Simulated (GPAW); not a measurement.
# Full monolayers on Rh(100): dipole and work function

One adsorbate to each surface atom of Rh(100). How do the overlayers move the work function, and does the slab's dipole account for it?

**Method.** GPAW 26.7.0, plane waves with PAW setups, PBE; 4 layers of Rh at the tabulated lattice constant, the lower ones held, adsorbate and upper ones relaxed in a 1×1 cell of 7.220 Å², a dipole layer in the vacuum. The dipole counts positive along the outward normal of the covered face; e/ε0 = 180.95 V Å.

Results, with one row withheld:

| adsorbate | height (Å) | dipole (e Å) | bare face (eV) | covered face (eV) |
| --- | --- | --- | --- | --- |
| C | 0.70 | −0.0226 | 4.94 | 5.51 |
| Cl | 1.91 | −0.0110 | 5.09 | 5.37 |
| B | 1.41 | 0.0039 | 4.97 | 4.87 |
| Si | 2.32 | 0.0114 | 5.04 | 4.76 |
| Li | 1.80 | 0.0854 | 5.05 | 2.91 |
| Mg | 2.30 | 0.0385 | 5.06 | ? |

Q: What is the work function of the face covered with Mg?

Worked answer. A layer of dipoles p on area A makes a potential step of −e p/(ε0 A), so the covered face lies below the bare one by 180.95 × 0.0385 / 7.220 = 0.96 eV, which gives 5.06 − 0.96 = 4.10 eV; the run gives 4.09 eV. Over the whole set the covered face runs from 5.51 eV (C) to 2.91 eV (Li), while the bare lower face stays between 4.94 and 5.09 eV. Among the 6 single atoms the step follows the electronegativity closely (r = 0.89). The agreement is built in: with a dipole layer the step equals the dipole term up to numerical noise, so it checks the arithmetic, not the physics.

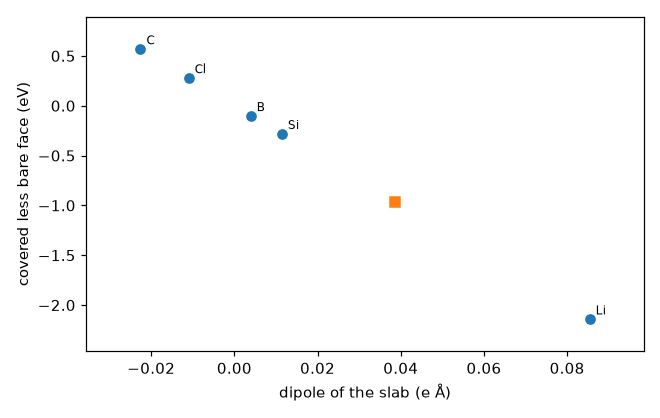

Step between the faces against the dipole; the square is the withheld run.

**Limits.** One starting site was tried for each adsorbate, and a full monolayer is often more than a real surface holds. 4 layers are thin, so the bare face feels the overlayer. No run was spin-polarised, so magnetic states weren't tested.

Measured cost of this study's runs, whether or not they are used above (GPAW, PBE, 5 atoms, k-mesh 12×12), on shared hosts:

| run | formula | cutoff | hardware | wall time |
| --- | --- | --- | --- | --- |
| relaxation | Rh4C | 500 eV | 1 thread of Arm Neoverse V1 | 31 min |
| whole script | Rh4C | 500 eV | 1 thread of Arm Neoverse V1 | 3.2 min |
| relaxation | Rh4Cl | 400 eV | 1 thread of Arm Neoverse V2 | 26 min |
| whole script | Rh4Cl | 400 eV | 1 thread of Arm Neoverse V2 | 2.6 min |
| relaxation | SiRh4 | 400 eV | 1 thread of Arm Neoverse V2 | 39 min |
| whole script | SiRh4 | 400 eV | 1 thread of Arm Neoverse V2 | 3 min |
| relaxation | LiRh4 | 400 eV | 1 thread of Arm Neoverse V1 | 58 min |
| whole script | LiRh4 | 400 eV | 1 thread of Arm Neoverse V1 | 6.2 min |
| relaxation | MgRh4 | 400 eV | 1 thread of Arm Neoverse V1 | 1.5 h |
| whole script | MgRh4 | 400 eV | 1 thread of Arm Neoverse V1 | 7.4 min |
| relaxation | BRh4 | 500 eV | 1 thread of Arm Neoverse V1 | 1.6 h |
| whole script | BRh4 | 500 eV | 1 thread of Arm Neoverse V1 | 16 min |
